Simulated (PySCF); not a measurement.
# Run report: As4, geometry relaxation

The run: geometry relaxation of As4 (Arsenic tetramer). Method and program: HF/6-31G*, RHF (PySCF 2.14.0).

The geometry comes from this level: GFN2-xTB symmetrised. Figures and captions count atoms from 1; the log counts them from 0 in places.

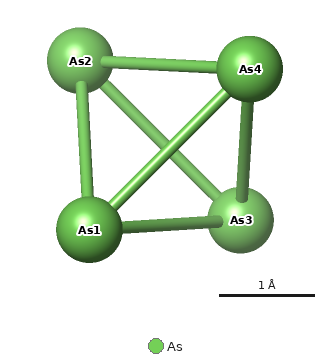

Fig. 1: The structure as given in the input (ball-and-stick view, seen on its broad side; atoms are numbered from 1 in the order of the input). Bond lengths as drawn: As–As 2.38 to 2.39 Å.

## Input (calc.py)
```python
import numpy
from pyscf import gto, scf, symm
from pyscf.hessian import thermo
from pyscf.geomopt.geometric_solver import kernel as optimise

system = gto.M(
    atom='''
As     0.400819    -1.021005     0.965630
As    -0.239959     1.260544     0.699282
As    -1.222887    -0.424336    -0.678258
As     1.062027     0.184797    -0.986659
''',
    max_memory=1860,
    verbose=3,
    basis='6-31g*',
    charge=0,
)

mf = scf.RHF(system)
mf.conv_tol = 1e-10
converged, mol_eq = optimise(mf, maxsteps=80)
print('converged:', converged)
print(mol_eq.tostring())

mf.reset(mol_eq)
system = mol_eq
mf.kernel()
e_tot = mf.e_tot
print('E(%s) = %.9f' % ('HF', e_tot))
hess = mf.Hessian().kernel()
modes = thermo.harmonic_analysis(system, hess)
print('frequencies (1/cm)', numpy.round(modes['freq_wavenumber'], 1))
symm.geom.TOLERANCE = 1e-3  # for the symmetry number
th = thermo.thermo(mf, modes['freq_au'], 298.15, 101325)
thermo.dump_thermo(system, th)
```

Machine: 1 thread of Arm Neoverse V1, 24 GiB of memory available, shared host.

Launch command:
```bash
OMP_NUM_THREADS=1 python calc.py
```

## What the program printed
```
#|     Arguments passed to driver run_optimizer():      |#
customengine              <pyscf.geomopt.geometric_solver.PySCFEngine object>
maxiter                   80
----------------------------------------------------------
Custom engine selected.
Bonds will be generated from interatomic distances less than 1.20 times sum of covalent radii
12 internal coordinates being used (instead of 12 Cartesians)
Internal coordinate system (atoms numbered from 1):
Distance 1-2
Distance 1-3
Distance 1-4
Distance 2-3
Distance 2-4
Distance 3-4
Angle 2-1-3
Angle 2-1-4
Angle 3-1-4
Angle 1-2-3
Angle 1-2-4
Angle 3-2-4
Angle 1-3-2
Angle 1-3-4
Angle 2-3-4
Angle 1-4-2
Angle 1-4-3
Angle 2-4-3
Dihedral 3-1-2-4
Dihedral 4-1-2-3
Dihedral 2-1-3-4
Dihedral 4-1-3-2
Dihedral 2-1-4-3
Dihedral 3-1-4-2
Dihedral 1-2-3-4
Dihedral 4-2-3-1
Dihedral 1-2-4-3
Dihedral 3-2-4-1
Dihedral 1-3-4-2
Dihedral 2-3-4-1
Translation-X 1-4
Translation-Y 1-4
Translation-Z 1-4
Rotation-A 1-4
Rotation-B 1-4
Rotation-C 1-4
<class 'geometric.internal.Distance'> : 6
<class 'geometric.internal.Angle'> : 12
<class 'geometric.internal.Dihedral'> : 12
<class 'geometric.internal.TranslationX'> : 1
<class 'geometric.internal.TranslationY'> : 1
<class 'geometric.internal.TranslationZ'> : 1
<class 'geometric.internal.RotationA'> : 1
<class 'geometric.internal.RotationB'> : 1
<class 'geometric.internal.RotationC'> : 1
> ===== Optimization Info: ====
> Job type: Energy minimization
> Maximum number of optimization cycles: 80
> Initial / maximum trust radius (Angstrom): 0.100 / 0.300
> Convergence Criteria:
> Will converge when all 5 criteria are reached:
>  |Delta-E| < 1.00e-06
>  RMS-Grad  < 3.00e-04
>  Max-Grad  < 4.50e-04
>  RMS-Disp  < 1.20e-03
>  Max-Disp  < 1.80e-03
> === End Optimization Info ===

Geometry optimization cycle 1
Cartesian coordinates (Angstrom)
 Atom        New coordinates             dX        dY        dZ
  As   0.400819  -1.021005   0.965630    0.000000  0.000000  0.000000
  As  -0.239959   1.260544   0.699282    0.000000  0.000000 -0.000000
  As  -1.222887  -0.424336  -0.678258    0.000000  0.000000  0.000000
  As   1.062027   0.184797  -0.986659    0.000000  0.000000  0.000000

WARN: Mole.unit (angstrom) is changed to Bohr

converged SCF energy = -8935.70251533539
--------------- RHF_Scanner gradients ---------------
         x                y                z
0 As    -0.0054787720     0.0134923895    -0.0121988711
1 As     0.0034552706    -0.0165060814    -0.0087463670
2 As     0.0161635893     0.0052920484     0.0084640102
3 As    -0.0141400879    -0.0022783564     0.0124812279
----------------------------------------------
cycle 1: E = -8935.70251534  dE = -8935.7  norm(grad) = 0.0379945
Step    0 : Gradient = 1.900e-02/1.900e-02 (rms/max) Energy = -8935.7025153354
Hessian Eigenvalues: 5.00000e-02 5.00000e-02 5.00000e-02 ... 1.32307e-01 1.32633e-01 1.32961e-01

Geometry optimization cycle 2
Cartesian coordinates (Angstrom)
 Atom        New coordinates             dX        dY        dZ
  As   0.407247  -1.036269   0.978733    0.006428 -0.015264  0.013103
  As  -0.244224   1.279029   0.708563   -0.004265  0.018485  0.009281
  As  -1.241178  -0.429928  -0.687214   -0.018291 -0.005592 -0.008956
  As   1.078156   0.187168  -1.000087    0.016129  0.002371 -0.013428
converged SCF energy = -8935.7040298282
--------------- RHF_Scanner gradients ---------------
         x                y                z
0 As    -0.0001701678     0.0003150576    -0.0001545173
1 As     0.0001466344    -0.0003502133    -0.0000894934
2 As     0.0003781981     0.0000503726     0.0000818633
3 As    -0.0003546647    -0.0000152168     0.0001621475
----------------------------------------------
cycle 2: E = -8935.70402983  dE = -0.00151449  norm(grad) = 0.00078028
Step    1 : Displace = 2.112e-02/2.112e-02 (rms/max) Trust = 1.000e-01 (=) Grad = 3.901e-04/3.903e-04 (rms/max) E (change) = -8935.7040298282 (-1.514e-03) Quality = 0.999
Hessian Eigenvalues: 5.00000e-02 5.00000e-02 5.00000e-02 ... 1.32307e-01 1.32633e-01 1.32961e-01

Geometry optimization cycle 3
Cartesian coordinates (Angstrom)
 Atom        New coordinates             dX        dY        dZ
  As   0.407541  -1.036710   0.978780    0.000294 -0.000440  0.000047
  As  -0.244516   1.279473   0.708539   -0.000292  0.000444 -0.000024
  As  -1.241708  -0.429902  -0.687178   -0.000530  0.000026  0.000036
  As   1.078684   0.187139  -1.000145    0.000528 -0.000029 -0.000059
converged SCF energy = -8935.70403065311
--------------- RHF_Scanner gradients ---------------
         x                y                z
0 As    -0.0000276105     0.0000333404     0.0000139072
1 As     0.0000306271    -0.0000288747     0.0000172119
2 As     0.0000400760    -0.0000115010    -0.0000182487
3 As    -0.0000430926     0.0000070352    -0.0000128705
----------------------------------------------
cycle 3: E = -8935.70403065  dE = -8.24904e-07  norm(grad) = 9.09881e-05
```

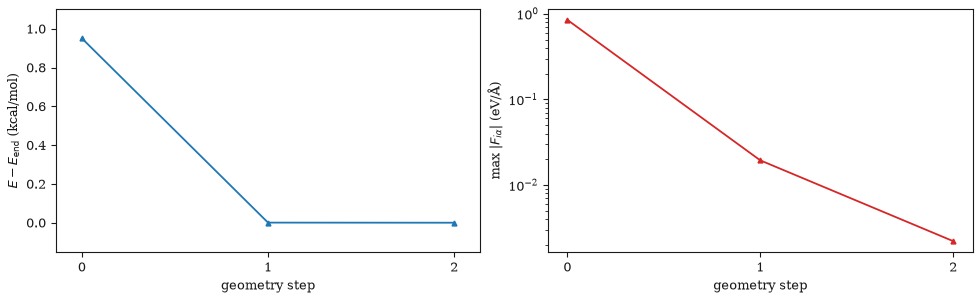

Fig. 2: Progress of the relaxation, step by step (steps are counted from 0).

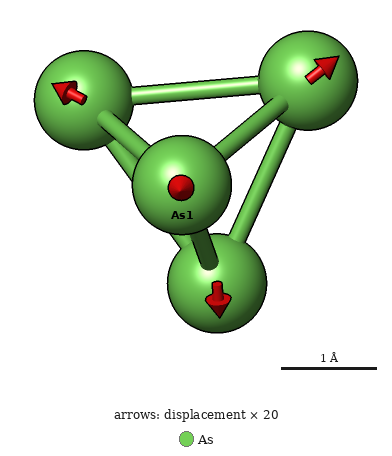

Fig. 3: The starting structure with the displacements as red arrows, magnified 20 times (ball-and-stick view, seen at a tilt). The two geometries are laid on each other by the best rigid fit. The largest moves after the best rigid fit, 0.022 Å, are those of As1, As2, As3 and As4. Distances before and after: As1–As2 2.385 → 2.421 Å, As1–As3 2.386 → 2.421 Å. After 2 geometry steps the energy has fallen by 0.95 kcal/mol. Largest force component: 0.85 eV/Å at the start, 0.0022 eV/Å at the end. (Atoms are counted from 1 in the order of the input.)

```
Step    2 : Displace = 5.317e-04/5.319e-04 (rms/max) Trust = 1.414e-01 (+) Grad = 4.549e-05/4.552e-05 (rms/max) E (change) = -8935.7040306531 (-8.249e-07) Quality = 1.113
Hessian Eigenvalues: 5.00000e-02 5.00000e-02 5.00000e-02 ... 1.32307e-01 1.32633e-01 1.32961e-01
Converged! =D

converged: True
As          0.40754067       -1.03670974        0.97877972
As         -0.24451609        1.27947290        0.70853916
As         -1.24170843       -0.42990231       -0.68717846
As          1.07868386        0.18713916       -1.00014541
converged SCF energy = -8935.70403065314
E(HF) = -8935.704030653
frequencies (1/cm) [221.5 221.6 288.7 288.8 288.8 392.7]
temperature 298.1500 [K]
pressure 101325.00 [Pa]
Rotational constants [GHz] 1.15053 1.15038 1.15024
Symmetry number 2
Zero-point energy (ZPE) 0.00388 [Eh]   10181.179 [J/mol]
                           tot       elec      trans        rot        vib
Entropy [J/mol/K]       337.539      0.000    179.869    118.652     39.019
Cv [J/mol/K]             67.562      0.000     12.472     12.472     42.618
Cp [J/mol/K]             75.876      0.000     20.786     12.472     42.618
Internal energy [J/mol]                      3718.434   3718.434  17204.528
Internal energy [Eh]   -8935.69465  -8935.70403
Enthalpy [J/mol]                             6197.391   3718.434  17204.528
Enthalpy [Eh]          -8935.69370
Gibbs free energy [J/mol]                  -47430.427 -31657.606   5571.040
Gibbs free energy [Eh] -8935.73203
```

## Trajectory as extended XYZ (Å, eV, eV/Å), 3 frames, from step=0 to step=2
```
4
Properties=species:S:1:pos:R:3:forces:R:3 step=0 energy=-243152.85252
As    0.4008   -1.0210    0.9656    0.2817  -0.6938   0.6273
As   -0.2400    1.2605    0.6993   -0.1777   0.8488   0.4498
As   -1.2229   -0.4243   -0.6783   -0.8312  -0.2721  -0.4352
As    1.0620    0.1848   -0.9867    0.7271   0.1172  -0.6418
4
Properties=species:S:1:pos:R:3:forces:R:3 step=1 energy=-243152.89374
As    0.4072   -1.0363    0.9787    0.0088  -0.0162   0.0079
As   -0.2442    1.2790    0.7086   -0.0075   0.0180   0.0046
As   -1.2412   -0.4299   -0.6872   -0.0194  -0.0026  -0.0042
As    1.0782    0.1872   -1.0001    0.0182   0.0008  -0.0083
4
Properties=species:S:1:pos:R:3:forces:R:3 step=2 energy=-243152.89376
As    0.4075   -1.0367    0.9788    0.0014  -0.0017  -0.0007
As   -0.2445    1.2795    0.7085   -0.0016   0.0015  -0.0009
As   -1.2417   -0.4299   -0.6872   -0.0021   0.0006   0.0009
As    1.0787    0.1871   -1.0001    0.0022  -0.0004   0.0007
```

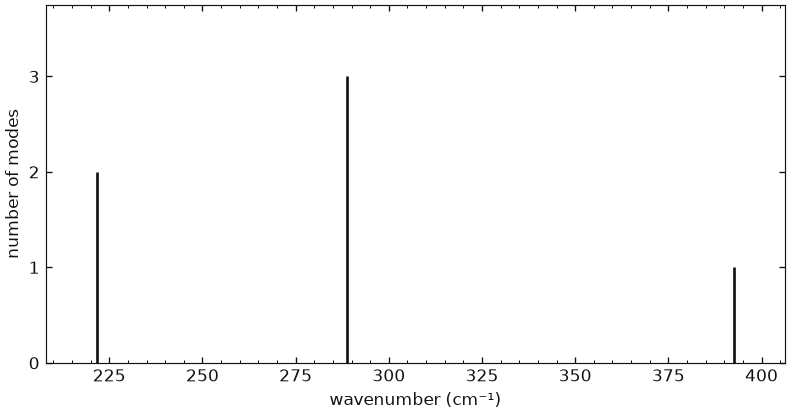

Fig. 4: Harmonic vibrational wavenumbers from the force constants; neighbouring modes closer than 3 cm⁻¹ are counted in one stick. 6 modes from 222 to 393 cm⁻¹, none imaginary.

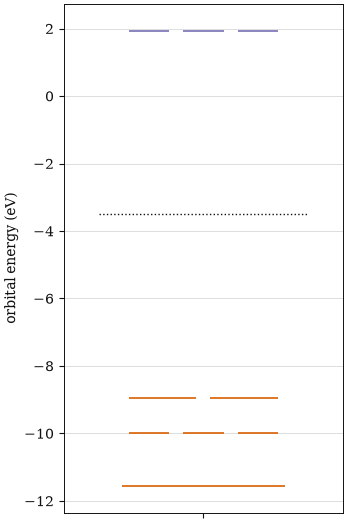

Fig. 5: Orbital energies near the frontier; the dotted line parts filled from empty levels, and levels within 0.02 eV of each other stand side by side. Highest filled −8.95 eV, lowest empty 1.94 eV, 10.89 eV apart.

## Summary

| quantity | value |
| --- | --- |
| outcome | converged |
| total energy | −8935.704031 hartree |
| basis functions | 128 |
| HOMO | −8.95 eV |
| LUMO | 1.94 eV |
| zero-point energy | 0.003878 hartree |
| dipole moment | 0.00 D |
| wavenumbers, lowest and highest | 222 and 393 cm⁻¹ |
| wall time | 16 min |
| peak memory | 0.41 GiB |

The record of the run, not the program, notes: symmetry number missed.
